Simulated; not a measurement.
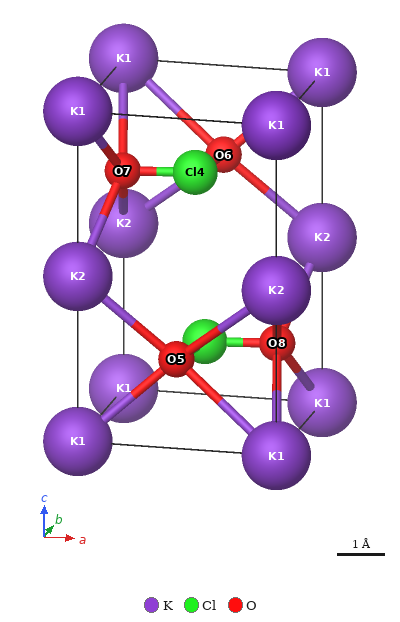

Figure 1. The input geometry (ball-and-stick view of the cell of the calculation, seen slightly off an axis; atoms are numbered from 1 in the order of the input).

## Field-gradient calculation of KClO₂ (part 1 of 2)

KClO₂ (Cmcm, 8 atoms in the cell), computed with DFT, PBE, plane waves, PAW, no spin polarisation.

The structure derives from an entry of the Crystallography Open Database. Figures and captions count atoms from 1; the log counts them from 0 in places.

The program's output
```
Engine: dft, aarch64-unknown-linux-gnu
Pseudopotentials: kind: paw
Pseudopotential: K, paw, valence charge 9, recommended cutoff 420 eV (normal), K.paw
Pseudopotential: Cl, paw, valence charge 7, recommended cutoff 420 eV (normal), Cl.paw
Pseudopotential: O, paw, valence charge 6, recommended cutoff 420 eV (normal), O.paw
Functional definition: PBE
  parameter kappa = 0.804
  parameter beta = 0.06672455060314922
  exchange = pbe_x(kappa = kappa, mu = beta*pi^2/3)
  correlation = pbe_c(beta = beta)
Crystal: 8 atoms, lattice volume = 144.565 Å³
Basis set: ecut = 420 eV, 2837 PW (Γ), exchange–correlation on 90×90×150 points (8 copies of the dense FFT grid, shifted against one another)
Bands: 36, of which v1, the nominal top of the filled ones, is band 28 counted from 1 (27 counted from 0)
Symmetry: 8 space group operations
Space group: Cmcm (ITA 63), of the structure as read, at distance tolerance 5.2e-5 Å
k-points: 63 of 320
Non-local potential: K, projectors of the file, l = 0: 3, l = 1: 2, l = 2: 2
Non-local potential: Cl, projectors of the file, l = 0: 2, l = 1: 2, l = 2: 2
Non-local potential: O, projectors of the file, l = 0: 2, l = 1: 2, l = 2: 1
PAW form: soft (Blöchl's): semilocal exchange-correlation on the pseudo side does not see the compensation charge
PAW one-centre angular grid: K, 110 points (default); XC on 64 Gauss nodes
PAW one-centre angular grid: Cl, 110 points (default); XC on 64 Gauss nodes
PAW one-centre angular grid: O, 110 points (default); XC on 64 Gauss nodes
Initial density: superposition of atomic densities (neutral atoms: chi_scale 0, normalization atom), corrected by the library's trained network
Initial wavefunctions: pseudopotential atomic-orbital guess
Functional: x = pbe(κ = 0.804, μ = 0.2195149727645171), c = pbe(β = 0.06672455060314922)
SCF iter   1: F=—  HF=-7499.759668 eV  |F-HF|=—  |Δ(HF+E_count)|=         —  Δρ=1.93e-3  dr2=1.51e-3  ethr=1.77e-3  ⟨swp⟩=7.1  Hψ=11045  notcnv=0
preconditioner: auto → Resta (q_TF=auto, 2.329 Å⁻¹)  ε∞=3.5  [insulator: Δε(μ)=2.285 eV  Ē_g=13.631 eV  n_scr=36 (ndim 8)  ℏωp=21.4 eV  f_vac=0.080  ε∞_Penn≈3.5]
SCF iter   2: F=—  HF=-7499.761357 eV  |F-HF|=—  |Δ(HF+E_count)|=   1.69e-3  Δρ=1.07e-3  dr2=5.10e-4  ethr=2.70e-6  ⟨swp⟩=2.9  Hψ=5006  notcnv=0  defer=221
SCF iter   3: F=—  HF=-7499.762409 eV  |F-HF|=—  |Δ(HF+E_count)|=   1.05e-3  Δρ=3.03e-4  dr2=6.96e-5  ethr=9.11e-7  ⟨swp⟩=2.5  Hψ=3656  notcnv=0  defer=221
SCF iter   4: F=—  HF=-7499.762441 eV  |F-HF|=—  |Δ(HF+E_count)|=   3.22e-5  Δρ=1.20e-4  dr2=1.10e-5  ethr=1.24e-7  ⟨swp⟩=2.0  Hψ=3306  notcnv=0  defer=221
SCF iter   5: F=—  HF=-7499.762442 eV  |F-HF|=—  |Δ(HF+E_count)|=   1.48e-6  Δρ=4.23e-5  dr2=2.16e-6  ethr=1.96e-8  ⟨swp⟩=2.0  Hψ=3520  notcnv=0  defer=221
SCF iter   6: F=—  HF=-7499.762444 eV  |F-HF|=—  |Δ(HF+E_count)|=   1.43e-6  Δρ=1.99e-5  dr2=4.20e-7  ethr=3.85e-9  ⟨swp⟩=2.0  Hψ=3142  notcnv=0  defer=221
SCF iter   7: F=-7499.762444 eV  HF=-7499.762444 eV  |F-HF|=2.74e-8  |Δ(HF+E_count)|=   4.68e-7  Δρ=4.04e-6  dr2=2.38e-8  ethr=1.79e-10  ⟨swp⟩=11.0  Hψ=15516  notcnv=0
SCF 1 converged in 7 iterations: F = -7499.762444 eV  dr2 = 2.38e-8
  greatest PAW one-centre occupation: 0.987 electrons in one spin orbital (limit 2), on the K atom at site 1 (counted from 0), in its partial waves of l = 0
SCF converged after 7 iterations
Free energy (F): -7499.762444 eV
Harris-Foulkes:  -7499.762444 eV  (|F-HF|=2.74e-8)
Internal energy: -7499.762444 eV  (E = F + TS)
E sigma→0 (E₀):  -7499.762444 eV
Fermi energy:    4.746934 eV
--- Per-component energies (eV) ---
  E_band       = -359.596610
  E_kinetic    = 1536.766014
  E_local      = -3334.759849  (includes V_loc(G=0)·N_el)
  E_nonlocal   = 275.843821
  E_hartree    = 1153.287756
  E_xc         = -779.930693
  E_vxc        = -950.672518  (∫ρ·V_xc dr)
  E_paw        = -3513.214319  (= ΣΔE_a)
  E_vpaw       = -193.350658  (= ΣTr[D̂ρ^β])
  E_aug_tail   = 0.000171  (compensation charges beyond the density's cutoff)
  E_ewald      = -2837.755345
  E_smearing   = -0.000000  (= −TS)
  E_closure    = -0.000000  (closes the sum)
  Σ components = -7499.762444   (vs F -7499.762444, Δ=0.00e0)
--- Forces (eV/Å), atoms counted from 1 ---
  atom   1  K      0.00000000     0.00000000     0.00000000
  atom   2  K      0.00000000     0.00000000     0.00000000
  atom   3  Cl     0.00000000     0.72907338     0.00000000
  atom   4  Cl     0.00000000    -0.72907338     0.00000000
  atom   5  O     -0.59253007    -0.35471305     0.00000000
  atom   6  O      0.59253007     0.35471305     0.00000000
  atom   7  O     -0.59253007     0.35471305     0.00000000
  atom   8  O      0.59253007    -0.35471305     0.00000000
  max |Σ_I F_I| component: 1.11e-16 eV/Å
--- Stress (GPa, compression-positive) ---
        4.685949       0.000000       0.000000
        0.000000       3.024090       0.000000
        0.000000       0.000000       1.323203
  P = ⅓ Tr σ = 3.0111 GPa (30.111 kbar)
--- PAW observables at the nuclei: V_zz in 10²¹ V/m², potentials from the cell's mean, atoms counted from 1 ---
  atom   1  K  V_zz =    +0.909510   η = 0.4786   by run symmetry: allowed   C_q = +1.3261 MHz
            electrostatic potential = -2064.106717 V   contact ρ = 34766.719656 e/Å³
  atom   2  K  V_zz =    +0.909510   η = 0.4786   by run symmetry: allowed   C_q = +1.3261 MHz
            electrostatic potential = -2064.106717 V   contact ρ = 34766.719656 e/Å³
  atom   3  Cl V_zz =   -50.415970   η = 0.4696   by run symmetry: allowed   C_q = +98.8896 MHz
            electrostatic potential = -1769.141330 V   contact ρ = 24102.053302 e/Å³
  atom   4  Cl V_zz =   -50.415970   η = 0.4696   by run symmetry: allowed   C_q = +98.8896 MHz
            electrostatic potential = -1769.141330 V   contact ρ = 24102.053302 e/Å³
  atom   5  O  V_zz =   +22.863033   η = 0.4315   by run symmetry: allowed   C_q = -14.1413 MHz
            electrostatic potential = -618.741753 V   contact ρ = 2160.425910 e/Å³
  atom   6  O  V_zz =   +22.863033   η = 0.4315   by run symmetry: allowed   C_q = -14.1413 MHz
            electrostatic potential = -618.741753 V   contact ρ = 2160.425910 e/Å³
  atom   7  O  V_zz =   +22.863033   η = 0.4315   by run symmetry: allowed   C_q = -14.1413 MHz
            electrostatic potential = -618.741753 V   contact ρ = 2160.425910 e/Å³
  atom   8  O  V_zz =   +22.863033   η = 0.4315   by run symmetry: allowed   C_q = -14.1413 MHz
            electrostatic potential = -618.741753 V   contact ρ = 2160.425910 e/Å³
--- Band table (eV; the first three rows and the last of 63) ---
  k-point 0: bands = ["-24.6870", "-24.6521", "-18.6395", "-18.6202", "-15.0555", "-15.0552", "-8.7627", "-8.3272", "-8.2033", "-8.1575", "-8.1373", "-8.1210", "-8.0455", "-7.8039", "-3.2489", "-3.2425", "-3.2134", "-3.0593", "-2.6739", "-1.7917", "1.4233", "1.5802", "1.6062", "1.6620", "1.8765", "1.8922", "4.2656", "4.7469", "8.0159", "9.2788", "9.5511", "9.6948", "9.8711", "10.4079", "10.7273", "11.8049"]
  k-point 1: bands = ["-24.6837", "-24.6554", "-18.6377", "-18.6220", "-15.0555", "-15.0552", "-8.7309", "-8.3919", "-8.1971", "-8.1541", "-8.1434", "-8.1246", "-8.0008", "-7.8183", "-3.2459", "-3.2319", "-3.2172", "-3.0947", "-2.5779", "-1.8765", "1.4444", "1.5915", "1.6094", "1.6806", "1.8570", "1.8643", "4.3080", "4.6964", "8.1485", "9.1793", "9.5619", "9.6784", "9.9225", "10.5955", "10.6015", "11.7979"]
  k-point 2: bands = ["-24.6750", "-24.6642", "-18.6328", "-18.6268", "-15.0554", "-15.0553", "-8.6425", "-8.5183", "-8.1807", "-8.1601", "-8.1451", "-8.1338", "-7.9245", "-7.8600", "-3.2375", "-3.2265", "-3.2011", "-3.1532", "-2.3554", "-2.0929", "1.4950", "1.5505", "1.6829", "1.7235", "1.7979", "1.8083", "4.4216", "4.5692", "8.4894", "8.8893", "9.5934", "9.6381", "10.0746", "10.3194", "11.1458", "11.8262"]
  k-point 62: bands = ["-24.6649", "-24.6557", "-18.5106", "-18.5043", "-15.2286", "-15.2138", "-9.2150", "-9.1574", "-8.2875", "-8.1818", "-8.1787", "-8.1663", "-8.0916", "-8.0189", "-2.3284", "-2.3267", "-2.1793", "-2.1719", "-2.0107", "-1.8789", "1.4805", "1.5404", "1.5555", "1.6113", "2.1875", "2.2169", "3.8644", "3.8984", "7.1097", "7.1682", "7.2120", "7.2287", "10.5738", "11.2802", "12.4723", "13.1108"]
--- Löwdin populations: 8 sites ---
  site symbol       q [e]
     0      K      8.2194
     1      K      8.2194
     2     Cl      5.9342
     3     Cl      5.9342
     4      O      6.7494
     5      O      6.7494
     6      O      6.7494
     7      O      6.7494
  spilling = 0.012417 (of n_electrons = 56.000000)
```

File populations.tsv
```
# site	symbol	l	j	q
# orbitals = lowdin
# n_electrons = 56.000000
# spilling = 0.012417
0	K	0_3S	-	1.987845
0	K	0_4S	-	0.242022
0	K	1_3P	-	5.989519
1	K	0_3S	-	1.987845
1	K	0_4S	-	0.242022
1	K	1_3P	-	5.989519
2	Cl	0_3S	-	1.749580
2	Cl	1_3P	-	4.184614
3	Cl	0_3S	-	1.749580
3	Cl	1_3P	-	4.184614
4	O	0_2S	-	1.841329
4	O	1_2P	-	4.908045
5	O	0_2S	-	1.841329
5	O	1_2P	-	4.908045
6	O	0_2S	-	1.841329
6	O	1_2P	-	4.908045
7	O	0_2S	-	1.841329
7	O	1_2P	-	4.908045
```

File rho_z.tsv
```
# z_ang	rho[e/angstrom^3]
# format = dft-planar-average/11
# lattice	3.072300000	-3.189900000	0.000000000
# lattice	3.072300000	3.189900000	0.000000000
# lattice	0.000000000	0.000000000	7.375500000
# sites	8
# site	19	0.000000000	0.000000000	0.000000000
# site	19	0.000000000	0.000000000	3.687750000
# site	17	3.072300000	-0.200261922	1.843875000
# site	17	3.072300000	0.200261922	5.531625000
# site	8	1.804669020	-1.118378940	1.843875000
# site	8	4.339930980	1.118378940	5.531625000
# site	8	1.804669020	1.118378940	5.531625000
# site	8	4.339930980	-1.118378940	1.843875000
0.000000	3.655181e-1
0.098340	3.597428e-1
0.196680	3.421801e-1
0.295020	3.130904e-1
0.393360	2.749318e-1
0.491700	2.331368e-1
0.590040	1.948752e-1
0.688380	1.669686e-1
0.786720	1.542786e-1
0.885060	1.596981e-1
0.983400	1.849965e-1
1.081740	2.317444e-1
1.180080	3.010109e-1
1.278420	3.939630e-1
1.376760	5.083155e-1
1.475100	6.314507e-1
1.573440	7.411803e-1
1.671780	8.174605e-1
1.770120	8.554205e-1
1.868460	8.622744e-1
1.966800	8.408851e-1
2.065140	7.842318e-1
2.163480	6.894890e-1
2.261820	5.700359e-1
2.360160	4.489646e-1
2.458500	3.444926e-1
2.556840	2.634927e-1
2.655180	2.056129e-1
2.753520	1.697582e-1
2.851860	1.546037e-1
2.950200	1.585011e-1
3.048540	1.792708e-1
3.146880	2.131042e-1
3.245220	2.540579e-1
3.343560	2.948689e-1
3.441900	3.289923e-1
3.540240	3.524508e-1
3.638580	3.640808e-1
3.736920	3.640808e-1
3.835260	3.524508e-1
3.933600	3.289923e-1
4.031940	2.948689e-1
4.130280	2.540579e-1
4.228620	2.131042e-1
4.326960	1.792708e-1
4.425300	1.585011e-1
4.523640	1.546037e-1
4.621980	1.697582e-1
4.720320	2.056129e-1
4.818660	2.634927e-1
4.917000	3.444926e-1
5.015340	4.489646e-1
5.113680	5.700359e-1
5.212020	6.894890e-1
5.310360	7.842318e-1
5.408700	8.408851e-1
5.507040	8.622744e-1
5.605380	8.554205e-1
5.703720	8.174605e-1
5.802060	7.411803e-1
5.900400	6.314507e-1
5.998740	5.083155e-1
6.097080	3.939630e-1
6.195420	3.010109e-1
6.293760	2.317444e-1
6.392100	1.849965e-1
6.490440	1.596981e-1
6.588780	1.542786e-1
6.687120	1.669686e-1
6.785460	1.948752e-1
6.883800	2.331368e-1
6.982140	2.749318e-1
7.080480	3.130904e-1
7.178820	3.421801e-1
7.277160	3.597428e-1
```

File v_z.tsv
```
# z_ang	v_es[eV]	v_tot[eV]
# format = dft-planar-average/11
# xc	pbe
# density_cutoff_ev	3780
# datasets	K=:simpson_from_first_knot:soft	Cl=:simpson_from_first_knot:soft	O=:simpson_from_first_knot:soft
# lattice	3.072300000	-3.189900000	0.000000000
# lattice	3.072300000	3.189900000	0.000000000
# lattice	0.000000000	0.000000000	7.375500000
# sites	8
# site	19	0.000000000	0.000000000	0.000000000
# site	19	0.000000000	0.000000000	3.687750000
# site	17	3.072300000	-0.200261922	1.843875000
# site	17	3.072300000	0.200261922	5.531625000
# site	8	1.804669020	-1.118378940	1.843875000
# site	8	4.339930980	1.118378940	5.531625000
# site	8	1.804669020	1.118378940	5.531625000
# site	8	4.339930980	-1.118378940	1.843875000
0.000000	2.290828e0	-4.715132e0
0.098340	2.378423e0	-4.605014e0
0.196680	2.636216e0	-4.422000e0
0.295020	3.055628e0	-4.066734e0
0.393360	3.612484e0	-3.532542e0
0.491700	4.268728e0	-2.900989e0
```

Time and hardware: the run behind this (8 atoms in its input) needed 51 s on one thread of Arm Neoverse N1, with a peak memory of 0.6 GiB. Launch command: `dft run input.yaml --threads 1 --pin off --max-ram 3072MiB --backend cpu --events-out ev --progress --plain --runs-dir out`. The host was shared, so the time is rough. The program was a development build.
